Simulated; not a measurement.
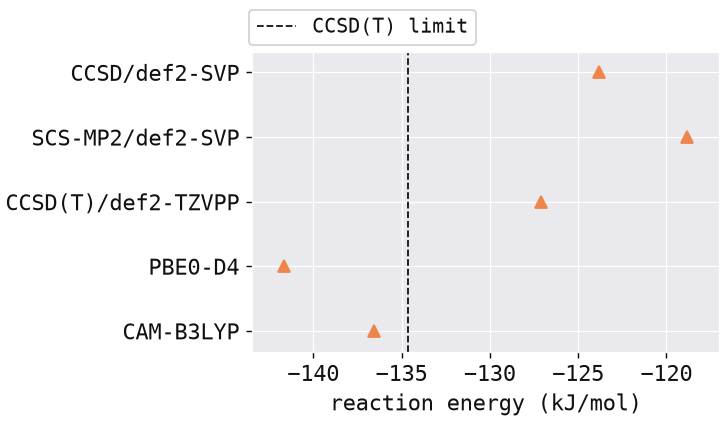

Electronic reaction energy of C₃H₉CuOSi (C[Si](C)(C)[O][Cu]) + HBr (Br) → CuBr ([Cu][Br]) + C₃H₁₀OSi (C[Si](C)(C)O) (SMILES in brackets) at several levels (functionals in def2-TZVPP unless a basis is named), isolated molecules at PBE0-D4 triple-zeta geometries, minima by their frequencies, no zero-point or thermal terms. The line is frozen-core CCSD(T) at the basis limit (MP2 extrapolated from triple and quadruple zeta, plus CCSD(T) less MP2 in a smaller set). Choice of cores on heavy atoms: Zn/Cu 3s3p. No dispersion term is added to CAM-B3LYP. The distance of CCSD/def2-SVP, SCS-MP2/def2-SVP and CCSD(T)/def2-TZVPP to the limit includes basis error. The limit lies 7.6 kJ/mol from CCSD(T)/def2-TZVPP, so the line itself is uncertain by a part of that.

What do zero-point energy and temperature add?

Zero-point change 12.3 kJ/mol; at 298.15 K and 1 bar the CCSD(T) limit plus thermal terms gives an enthalpy of reaction of −124.5 and a free energy of −123.9 kJ/mol (harmonic PBE0-D4 modes, ideal gas).

What range do the values span, the line included?

From −141.6 kJ/mol (PBE0-D4) to −118.8 kJ/mol (SCS-MP2/def2-SVP).

Known limits of this run: no scalar relativity up to krypton; outer-core shells are correlated without core-valence functions, which makes the correlated values less sure.
